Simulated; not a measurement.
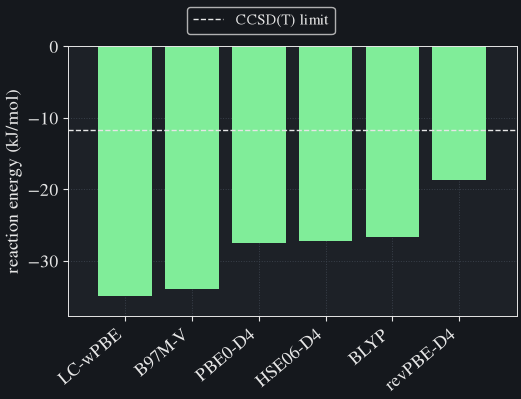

Electronic reaction energy of CH₂ClFTe (FC(Cl)[TeH]) + H₂O (O) → CH₂ClFO (OC(F)Cl) + H₂Te ([TeH2]) (SMILES in brackets) at several levels (functionals in def2-TZVPP unless a basis is named), isolated molecules at PBE0-D4 triple-zeta geometries, minima by their frequencies, no zero-point or thermal terms. The line is frozen-core CCSD(T) at the basis limit (MP2 extrapolated from triple and quadruple zeta, plus CCSD(T) less MP2 in a smaller set). No dispersion term is added to LC-wPBE and BLYP. Core potentials past Kr. The limit lies 12.9 kJ/mol from CCSD(T)/def2-TZVPP, so the line itself is uncertain by a part of that.

What range do the values span, the line included?

Answer. From −35.0 kJ/mol (LC-wPBE) to −11.8 kJ/mol (CCSD(T) limit).

Give the values.

Answer.
| level | kJ/mol | less CCSD(T) limit |
| --- | --- | --- |
| LC-wPBE | −35.0 | −23.2 |
| B97M-V | −34.0 | −22.3 |
| PBE0-D4 | −27.5 | −15.8 |
| HSE06-D4 | −27.3 | −15.6 |
| BLYP | −26.7 | −14.9 |
| revPBE-D4 | −18.7 | −6.9 |
| CCSD(T) limit | −11.8 | 0.0 |

Caveats: outer-core shells are correlated without core-valence functions, which makes the correlated values less sure; spin-orbit coupling is left out, and with Te it can shift these values.
